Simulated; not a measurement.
**Geometry relaxation of ZnO (part 1 of 2)**

ZnO (slab, 4 atoms in the cell), computed with DFT PBE+D3(BJ), scalar-relativistic, plane waves, PAW, no spin polarisation.

The input holds or restrains some coordinates. Forces given for the steps count only the free coordinates. Figures and captions count atoms from 1; the log counts them from 0 in places.

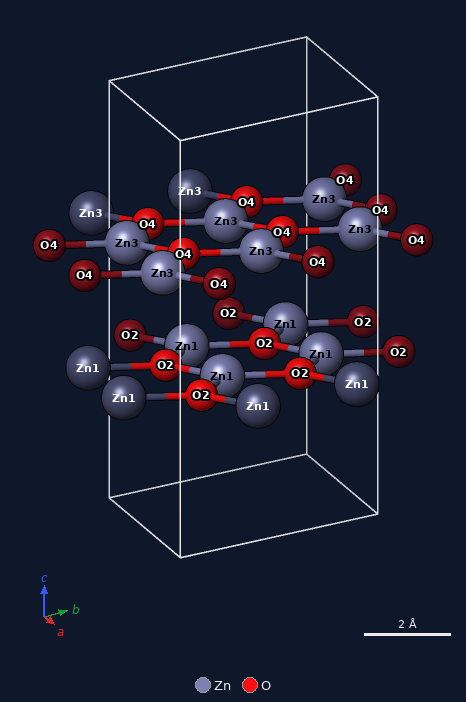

**Figure 1.** The input geometry (ball-and-stick view of the 2 × 2 repeat of the cell, with the vacuum cut short, seen slightly off an axis; neighbours outside the cell are drawn fainter; atoms are numbered from 1 in the order of the input). An atom can appear more than once, as a periodic image.

**The input**
```yaml
crystal:
  lattice:
    - [3.2707358225, 0.0, 0.0]
    - [-1.6353679113, 2.8325403113, 0.0]
    - [0.0, 0.0, 17.5]
  atoms:
    - { symbol: Zn, position: [0.3333333333, 0.6666666667, 0.2571428571] }
    - { symbol: O, position: [0.6666666667, 0.3333333333, 0.254378533] }
    - { symbol: Zn, position: [0.5, 1.0, 0.4260674661] }
    - { symbol: O, position: [0.1666666667, 1.3333333333, 0.4288323871] }
basis:
  ecutwfc: 420
kpoints:
  mp_grid: { grid: [9, 9, 1] }
hamiltonian:
  xc: pbe
  dispersion: d3bj
scf:
  occupations: { method: gaussian, width: 0.05 }
output:
  forces: true
  eigenvalues: true
  write_density: true
  write_potential: true
  elf: true
  volumetric_format: npy
relax:
  adjacent_minimum: "off"
  f_tol: 0.003
  max_steps: 20
  constraints: [{ site: 0 }, { sites: [1, 2, 3], fix: xy }]
efield:
  axis: 3
  dipole_correction: true
  ramp_width: 0.04
```

Launch command:
```bash
dft run input.yaml --threads 1 --pin off --max-ram 3072MiB --backend cpu --events-out ev --progress --plain --runs-dir out
```

**Output**
```
Engine: dft, x86_64-unknown-linux-gnu
Pseudopotentials: kind: paw
Pseudopotential: Zn, paw, valence charge 12, recommended cutoff 420 eV (normal), Zn.paw
Pseudopotential: O, paw, valence charge 6, recommended cutoff 420 eV (normal), O.paw
Functional definition: PBE
  parameter kappa = 0.804
  parameter beta = 0.06672455060314922
  exchange = pbe_x(kappa = kappa, mu = beta*pi^2/3)
  correlation = pbe_c(beta = beta)
Crystal: 4 atoms, lattice volume = 162.129 Å³
Basis set: ecut = 420 eV, 3227 PW (Γ), exchange–correlation on 48×48×240 points (8 copies of the dense FFT grid, shifted against one another)
Bands: 22, of which v1, the nominal top of the filled ones, is band 18 counted from 1 (17 counted from 0)
Symmetry: 2 space group operations
k-points: 25 of 81 (time reversal used)
Non-local potential: Zn, projectors of the file, l = 0: 2, l = 1: 2, l = 2: 3, l = 3: 1
Non-local potential: O, projectors of the file, l = 0: 2, l = 1: 2, l = 2: 1
PAW form: soft (Blöchl's): semilocal exchange-correlation on the pseudo side does not see the compensation charge
PAW one-centre angular grid: Zn, 590 points (default); XC on 64 Gauss nodes
PAW one-centre angular grid: O, 110 points (default); XC on 64 Gauss nodes
Initial density: superposition of atomic densities (neutral atoms: chi_scale 0, normalization atom), corrected by the library's trained network
Initial wavefunctions: pseudopotential atomic-orbital guess
Functional: x = pbe(κ = 0.804, μ = 0.2195149727645171), c = pbe(β = 0.06672455060314922)
SCF iter   1: F=—  HF=-7773.364454 eV  |F-HF|=—  |Δ(HF+E_count)|=         —  Δρ=2.80e-3  dr2=1.34e-2  ethr=1.77e-3  p=-0.000 e·Å  D=-2.85e-6 V/Å  ΔV_dip=0.00 eV  dr2_dipole=8.40e-10  V_vac-E_F(+/−)=4.85/4.85 eV  ⟨swp⟩=6.7  Hψ=2957  notcnv=0
efield: sawtooth ramp at fractional position 0.8216 (placed from the atoms, in the widest stretch of the axis that holds none; the zero of the levels goes with the place), width 0.0400; the density the first Hamiltonian is built on has a dipole p = -0.000 e·Å; the dipole correction subtracts the counter field D = -2.85e-6 V/Å, which shifts the + side's vacuum level by +0.00 eV against the − side's; the planar-averaged density in the ramp window peaks in size at 2.2e-5 e/Å³
preconditioner: auto → none  [insulator: Δε(μ)=1.256 eV  Ē_g=11.234 eV  σ=0.050 eV  W_gap=1.00  n_scr=10 (ndim 8)  ℏωp=17.5 eV  f_vac=0.638  D(μ)=0.00/eV (n_scr^D=0)  ε∞_Penn≈3.4]
SCF iter   2: F=—  HF=-7773.365203 eV  |F-HF|=—  |Δ(HF+E_count)|=   7.49e-4  Δρ=1.15e-3  dr2=2.53e-3  ethr=3.73e-5  p=-0.000 e·Å  D=-2.45e-5 V/Å  ΔV_dip=0.00 eV  dr2_dipole=4.96e-9  V_vac-E_F(+/−)=4.66/4.66 eV  ⟨swp⟩=2.1  Hψ=1252  notcnv=0
SCF iter   3: F=—  HF=-7773.364616 eV  |F-HF|=—  |Δ(HF+E_count)|=   5.87e-4  Δρ=5.57e-4  dr2=2.78e-4  ethr=7.04e-6  p=0.000 e·Å  D=8.92e-6 V/Å  ΔV_dip=-0.00 eV  dr2_dipole=1.16e-9  V_vac-E_F(+/−)=4.70/4.70 eV  ⟨swp⟩=2.1  Hψ=1027  notcnv=0
SCF iter   4: F=—  HF=-7773.365214 eV  |F-HF|=—  |Δ(HF+E_count)|=   5.98e-4  Δρ=3.71e-4  dr2=2.20e-4  ethr=7.72e-7  p=-0.000 e·Å  D=-3.35e-5 V/Å  ΔV_dip=0.00 eV  dr2_dipole=7.39e-9  V_vac-E_F(+/−)=4.69/4.69 eV  ⟨swp⟩=2.2  Hψ=1089  notcnv=0
SCF iter   5: F=—  HF=-7773.365331 eV  |F-HF|=—  |Δ(HF+E_count)|=   1.17e-4  Δρ=5.38e-5  dr2=4.35e-6  ethr=6.11e-7  p=0.000 e·Å  D=2.12e-7 V/Å  ΔV_dip=-0.00 eV  dr2_dipole=1.29e-10  V_vac-E_F(+/−)=4.68/4.68 eV  ⟨swp⟩=2.8  Hψ=1067  notcnv=0
iter 6 did not close the SCF: its close was put off until two iterations running show no level that it waits for move by more than its bar (scf_convergence_deferred on its scf_iter line)
SCF iter   6: F=-7773.365337 eV  HF=-7773.365336 eV  |F-HF|=1.36e-6  |Δ(HF+E_count)|=   5.04e-6  Δρ=1.28e-5  dr2=1.49e-7  ethr=6.25e-10  p=-0.000 e·Å  D=-1.61e-5 V/Å  ΔV_dip=0.00 eV  dr2_dipole=1.31e-9  V_vac-E_F(+/−)=4.67/4.67 eV  ⟨swp⟩=11.6  Hψ=5267  notcnv=0
iter 7 did not close the SCF: its close was put off until two iterations running show no level that it waits for move by more than its bar (scf_convergence_deferred on its scf_iter line)
SCF iter   7: F=-7773.365337 eV  HF=-7773.365337 eV  |F-HF|=9.73e-8  |Δ(HF+E_count)|=   1.44e-6  Δρ=8.43e-6  dr2=1.27e-7  ethr=4.13e-10  p=0.000 e·Å  D=3.05e-5 V/Å  ΔV_dip=-0.00 eV  dr2_dipole=9.88e-9  V_vac-E_F(+/−)=4.67/4.67 eV  ⟨swp⟩=9.3  Hψ=4626  notcnv=0
iter 8 did not close the SCF: its close was put off until two iterations running show no level that it waits for move by more than its bar (scf_convergence_deferred on its scf_iter line)
SCF iter   8: F=-7773.365337 eV  HF=-7773.365337 eV  |F-HF|=3.07e-9  |Δ(HF+E_count)|=   3.87e-9  Δρ=2.14e-6  dr2=7.21e-9  ethr=3.53e-10  p=-0.000 e·Å  D=-8.46e-6 V/Å  ΔV_dip=0.00 eV  dr2_dipole=1.89e-10  V_vac-E_F(+/−)=4.67/4.67 eV  ⟨swp⟩=7.8  Hψ=4132  notcnv=0
SCF iter   9: F=-7773.365337 eV  HF=-7773.365337 eV  |F-HF|=1.85e-10  |Δ(HF+E_count)|=  8.76e-10  Δρ=8.30e-7  dr2=8.95e-10  ethr=2.00e-11  p=-0.000 e·Å  D=-2.81e-6 V/Å  ΔV_dip=0.00 eV  dr2_dipole=5.92e-12  V_vac-E_F(+/−)=4.67/4.67 eV  ⟨swp⟩=5.9  Hψ=3644  notcnv=0
SCF 1 converged in 9 iterations: F = -7773.365337 eV  dr2 = 8.95e-10
  greatest PAW one-centre occupation: 0.988 electrons in one spin orbital (limit 2), on the Zn atom at site 2 (counted from 0), in its partial waves of l = 2
relax step   1: F+E_penalty+E_count = -7773.36533727 eV  Δ(F+E_penalty+E_count) = +0.000e0 eV  max|allowed force component| = 5.339e-2 eV/Å  Δτ_max = 0.0000 Å  (9 SCF iters, dr2 threshold 2.25e-7 eV, accepted)
Initial density: handed on by an earlier stage of this run
Initial wavefunctions: those handed on with the density
iter 1 solved again at ethr=2.99e-4 eV; its pass at ethr=3.10e-3 eV (dr2=1.08e-1 eV) is discarded
SCF iter   1: F=—  HF=-7773.396606 eV  |F-HF|=—  |Δ(HF+E_count)|=         —  Δρ=9.55e-3  dr2=1.09e-1  ethr=2.99e-4  p=-0.000 e·Å  D=-3.09e-6 V/Å  ΔV_dip=0.00 eV  dr2_dipole=9.97e-4  V_vac-E_F(+/−)=4.69/4.69 eV  ⟨swp⟩=1.1  Hψ=2813  notcnv=0
efield: sawtooth ramp at fractional position 0.8216 (handed on by an earlier solve), width 0.0400; the density the first Hamiltonian is built on has a dipole p = -0.000 e·Å; the dipole correction subtracts the counter field D = -3.09e-6 V/Å, which shifts the + side's vacuum level by +0.00 eV against the − side's; the planar-averaged density in the ramp window peaks in size at 3.8e-6 e/Å³
preconditioner: auto → none  [insulator: Δε(μ)=1.243 eV  Ē_g=11.305 eV  σ=0.050 eV  W_gap=1.00  n_scr=10 (ndim 8)  ℏωp=17.5 eV  f_vac=0.651  D(μ)=0.00/eV (n_scr^D=0)  ε∞_Penn≈3.4]
SCF iter   2: F=—  HF=-7773.375095 eV  |F-HF|=—  |Δ(HF+E_count)|=   2.15e-2  Δρ=4.25e-3  dr2=2.18e-2  ethr=2.99e-4  p=0.021 e·Å  D=2.36e-2 V/Å  ΔV_dip=-0.41 eV  dr2_dipole=1.49e-3  V_vac-E_F(+/−)=4.20/4.61 eV  ⟨swp⟩=3.2  Hψ=1469  notcnv=0
SCF iter   3: F=—  HF=-7773.371354 eV  |F-HF|=—  |Δ(HF+E_count)|=   3.74e-3  Δρ=2.56e-3  dr2=3.82e-3  ethr=6.05e-5  p=-0.000 e·Å  D=-2.30e-4 V/Å  ΔV_dip=0.00 eV  dr2_dipole=3.35e-5  V_vac-E_F(+/−)=4.60/4.60 eV  ⟨swp⟩=2.9  Hψ=1118  notcnv=0
SCF iter   4: F=—  HF=-7773.371700 eV  |F-HF|=—  |Δ(HF+E_count)|=   3.46e-4  Δρ=1.04e-3  dr2=1.08e-3  ethr=1.06e-5  p=0.003 e·Å  D=3.65e-3 V/Å  ΔV_dip=-0.06 eV  dr2_dipole=8.11e-5  V_vac-E_F(+/−)=4.59/4.65 eV  ⟨swp⟩=3.0  Hψ=1170  notcnv=0
SCF iter   5: F=—  HF=-7773.371524 eV  |F-HF|=—  |Δ(HF+E_count)|=   1.76e-4  Δρ=2.47e-4  dr2=3.73e-5  ethr=3.00e-6  p=-0.001 e·Å  D=-1.41e-3 V/Å  ΔV_dip=0.02 eV  dr2_dipole=1.55e-7  V_vac-E_F(+/−)=4.64/4.61 eV  ⟨swp⟩=2.8  Hψ=1039  notcnv=0
SCF iter   6: F=—  HF=-7773.371632 eV  |F-HF|=—  |Δ(HF+E_count)|=   1.08e-4  Δρ=9.08e-5  dr2=1.14e-5  ethr=1.04e-7  p=-0.001 e·Å  D=-1.44e-3 V/Å  ΔV_dip=0.03 eV  dr2_dipole=3.52e-7  V_vac-E_F(+/−)=4.64/4.61 eV  ⟨swp⟩=2.1  Hψ=957  notcnv=0
SCF iter   7: F=—  HF=-7773.371631 eV  |F-HF|=—  |Δ(HF+E_count)|=   1.31e-6  Δρ=2.19e-5  dr2=3.49e-7  ethr=3.16e-8  p=-0.002 e·Å  D=-1.68e-3 V/Å  ΔV_dip=0.03 eV  dr2_dipole=1.53e-8  V_vac-E_F(+/−)=4.64/4.61 eV  ⟨swp⟩=2.8  Hψ=975  notcnv=0
SCF iter   8: F=-7773.371631 eV  HF=-7773.371631 eV  |F-HF|=3.58e-8  |Δ(HF+E_count)|=   2.63e-7  Δρ=1.34e-5  dr2=1.51e-7  ethr=4.95e-10  p=-0.001 e·Å  D=-1.59e-3 V/Å  ΔV_dip=0.03 eV  dr2_dipole=1.03e-8  V_vac-E_F(+/−)=4.64/4.61 eV  ⟨swp⟩=12.1  Hψ=4633  notcnv=0
SCF 2 converged in 8 iterations: F = -7773.371631 eV  dr2 = 1.51e-7
relax step   2: F+E_penalty+E_count = -7773.37163141 eV  Δ(F+E_penalty+E_count) = -6.294e-3 eV  max|allowed force component| = 4.359e-2 eV/Å  Δτ_max = 0.1744 Å  (8 SCF iters, dr2 threshold 1.78e-7 eV, accepted)
SCF iter   1: F=—  HF=-7773.372765 eV  |F-HF|=—  |Δ(HF+E_count)|=         —  Δρ=1.11e-3  dr2=2.58e-3  ethr=3.06e-5  p=-0.001 e·Å  D=-1.59e-3 V/Å  ΔV_dip=0.03 eV  dr2_dipole=5.35e-6  V_vac-E_F(+/−)=4.64/4.62 eV  ⟨swp⟩=3.0  Hψ=1563  notcnv=0
efield: sawtooth ramp at fractional position 0.8216 (handed on by an earlier solve), width 0.0400; the density the first Hamiltonian is built on has a dipole p = -0.001 e·Å; the dipole correction subtracts the counter field D = -1.59e-3 V/Å, which shifts the + side's vacuum level by +0.03 eV against the − side's; the planar-averaged density in the ramp window peaks in size at 4.7e-6 e/Å³
preconditioner: auto → none  [insulator: Δε(μ)=1.251 eV  Ē_g=11.235 eV  σ=0.050 eV  W_gap=1.00  n_scr=10 (ndim 8)  ℏωp=17.5 eV  f_vac=0.647  D(μ)=0.00/eV (n_scr^D=0)  ε∞_Penn≈3.4]
SCF iter   2: F=—  HF=-7773.372133 eV  |F-HF|=—  |Δ(HF+E_count)|=   6.32e-4  Δρ=4.99e-4  dr2=5.16e-4  ethr=7.16e-6  p=0.000 e·Å  D=1.41e-4 V/Å  ΔV_dip=-0.00 eV  dr2_dipole=1.19e-6  V_vac-E_F(+/−)=4.70/4.70 eV  ⟨swp⟩=2.0  Hψ=1174  notcnv=0
SCF iter   3: F=—  HF=-7773.372016 eV  |F-HF|=—  |Δ(HF+E_count)|=   1.17e-4  Δρ=3.16e-4  dr2=5.13e-5  ethr=1.43e-6  p=-0.000 e·Å  D=-4.64e-4 V/Å  ΔV_dip=0.01 eV  dr2_dipole=1.14e-6  V_vac-E_F(+/−)=4.67/4.66 eV  ⟨swp⟩=2.0  Hψ=886  notcnv=0
SCF iter   4: F=—  HF=-7773.372138 eV  |F-HF|=—  |Δ(HF+E_count)|=   1.22e-4  Δρ=1.59e-4  dr2=4.70e-5  ethr=1.43e-7  p=0.001 e·Å  D=9.02e-4 V/Å  ΔV_dip=-0.02 eV  dr2_dipole=5.64e-6  V_vac-E_F(+/−)=4.66/4.67 eV  ⟨swp⟩=2.1  Hψ=1000  notcnv=0
SCF iter   5: F=—  HF=-7773.372128 eV  |F-HF|=—  |Δ(HF+E_count)|=   1.04e-5  Δρ=2.59e-5  dr2=2.84e-7  ethr=1.31e-7  p=0.000 e·Å  D=1.32e-4 V/Å  ΔV_dip=-0.00 eV  dr2_dipole=1.11e-10  V_vac-E_F(+/−)=4.67/4.67 eV  ⟨swp⟩=2.6  Hψ=867  notcnv=0
SCF iter   6: F=—  HF=-7773.372128 eV  |F-HF|=—  |Δ(HF+E_count)|=   2.21e-7  Δρ=1.21e-5  dr2=1.75e-7  ethr=3.30e-10  p=0.000 e·Å  D=1.22e-4 V/Å  ΔV_dip=-0.00 eV  dr2_dipole=4.59e-10  V_vac-E_F(+/−)=4.67/4.67 eV  ⟨swp⟩=12.1  Hψ=4728  notcnv=0
SCF iter   7: F=-7773.372128 eV  HF=-7773.372128 eV  |F-HF|=2.29e-9  |Δ(HF+E_count)|=   4.54e-8  Δρ=2.07e-6  dr2=3.16e-9  ethr=3.30e-10  p=0.000 e·Å  D=1.34e-4 V/Å  ΔV_dip=-0.00 eV  dr2_dipole=6.89e-14  V_vac-E_F(+/−)=4.67/4.67 eV  ⟨swp⟩=9.7  Hψ=4241  notcnv=0
SCF 3 converged in 7 iterations: F = -7773.372128 eV  dr2 = 3.16e-9
  greatest PAW one-centre occupation: 0.988 electrons in one spin orbital (limit 2), on the Zn atom at site 0 (counted from 0), in its partial waves of l = 2
relax step   3: F+E_penalty+E_count = -7773.37212816 eV  Δ(F+E_penalty+E_count) = -4.968e-4 eV  max|allowed force component| = 2.325e-3 eV/Å  Δτ_max = 0.0180 Å  (7 SCF iters, dr2 threshold 1.19e-7 eV, accepted)
iter 1 solved again at ethr=3.62e-11 eV; its pass at ethr=3.10e-3 eV (dr2=1.30e-8 eV) is discarded
SCF iter   1: F=—  HF=-7773.371982 eV  |F-HF|=—  |Δ(HF+E_count)|=         —  Δρ=4.36e-6  dr2=1.38e-8  ethr=3.62e-11  p=0.000 e·Å  D=1.34e-4 V/Å  ΔV_dip=-0.00 eV  dr2_dipole=1.85e-12  V_vac-E_F(+/−)=4.67/4.67 eV  ⟨swp⟩=2.8  Hψ=2118  notcnv=0
efield: sawtooth ramp at fractional position 0.8216 (handed on by an earlier solve), width 0.0400; the density the first Hamiltonian is built on has a dipole p = 0.000 e·Å; the dipole correction subtracts the counter field D = 1.34e-4 V/Å, which shifts the + side's vacuum level by -0.00 eV against the − side's; the planar-averaged density in the ramp window peaks in size at 5.1e-6 e/Å³
preconditioner: auto → none  [insulator: Δε(μ)=1.252 eV  Ē_g=11.250 eV  σ=0.050 eV  W_gap=1.00  n_scr=10 (ndim 8)  ℏωp=17.5 eV  f_vac=0.647  D(μ)=0.00/eV (n_scr^D=0)  ε∞_Penn≈3.4]
SCF iter   2: F=—  HF=-7773.372128 eV  |F-HF|=—  |Δ(HF+E_count)|=   1.47e-4  Δρ=4.47e-6  dr2=1.96e-8  ethr=3.62e-11  p=0.000 e·Å  D=1.35e-4 V/Å  ΔV_dip=-0.00 eV  dr2_dipole=4.10e-11  V_vac-E_F(+/−)=4.67/4.67 eV  ⟨swp⟩=3.7  Hψ=1477  notcnv=0
SCF iter   3: F=-7773.372128 eV  HF=-7773.372128 eV  |F-HF|=2.77e-10  |Δ(HF+E_count)|=   4.23e-9  Δρ=1.84e-6  dr2=1.96e-9  ethr=2.50e-11  p=0.000 e·Å  D=1.33e-4 V/Å  ΔV_dip=-0.00 eV  dr2_dipole=1.33e-13  V_vac-E_F(+/−)=4.67/4.67 eV  ⟨swp⟩=6.0  Hψ=3780  notcnv=0
SCF 4 converged in 3 iterations: F = -7773.372128 eV  dr2 = 1.96e-9
relax step   4: F+E_penalty+E_count = -7773.37212816 eV  Δ(F+E_penalty+E_count) = -2.092e-10 eV  max|allowed force component| = 2.307e-3 eV/Å  Δτ_max = 0.0000 Å  (3 SCF iters, accepted)
```

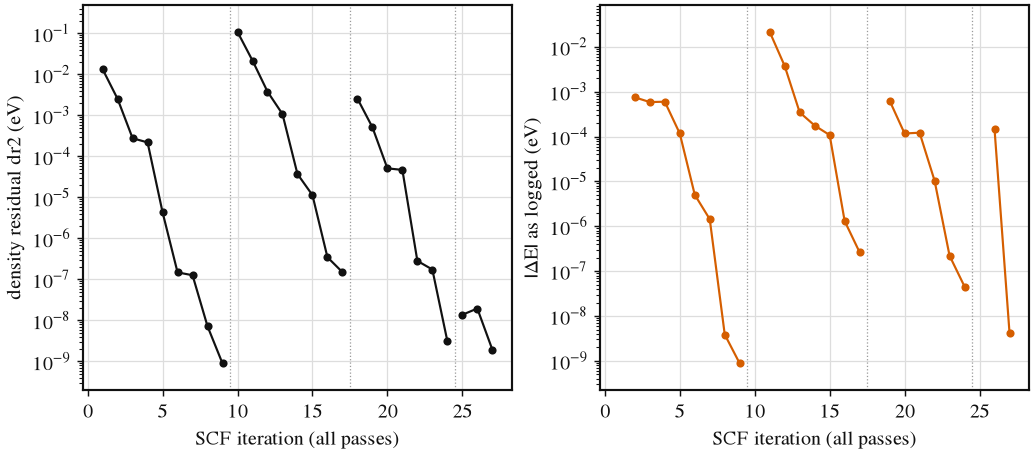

**Figure 2.** Convergence of the self-consistent field: density residual dr2 and size of the energy change against the SCF iteration. The dotted lines part the SCF passes of the relaxation: geometry steps, rejected trials and re-solves on a re-selected basis. The passes take 9, 8, 7 and 3 iterations.

The PBE+D3(BJ) relaxation behind this (4 atoms in its input) took 19 s (wall time) on one thread of Intel Xeon 6975P-C (Granite Rapids). The host was shared, so the time is rough. The program was a development build.
